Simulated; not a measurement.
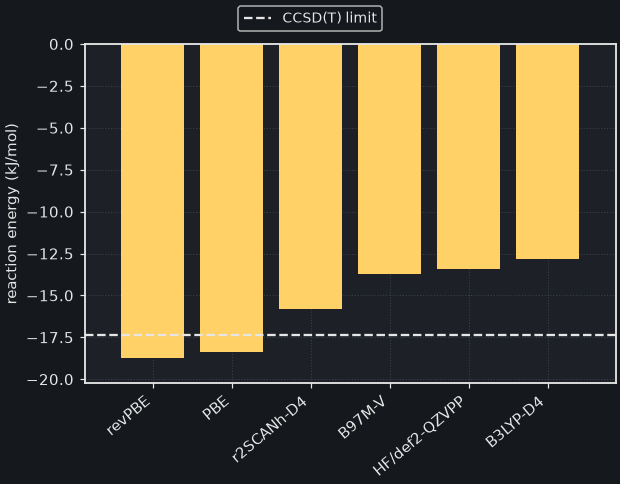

Electronic reaction energy of CH₄AlClO₂ (C[O][Al]([OH])[Cl]) + NH₃ (N) → CH₅N (CN) + AlH₂O₂Cl ([OH][Al]([OH])[Cl]) (SMILES in brackets) at several levels (functionals in def2-TZVPP unless a basis is named), isolated molecules at PBE0-D4 triple-zeta geometries, minima by their frequencies, no zero-point or thermal terms. The line is frozen-core CCSD(T) at the basis limit (MP2 extrapolated from triple and quadruple zeta, plus CCSD(T) less MP2 in a smaller set). No dispersion term is added to revPBE and PBE.

> Which level comes closest to the line (CCSD(T) limit), and which misses most?

Closest PBE (−18.4 kJ/mol), against −17.4 kJ/mol; farthest B3LYP-D4 (−12.8 kJ/mol).

> What range do the values span, the line included?

From −18.7 kJ/mol (revPBE) to −12.8 kJ/mol (B3LYP-D4).

Note: one conformer of each flexible molecule.
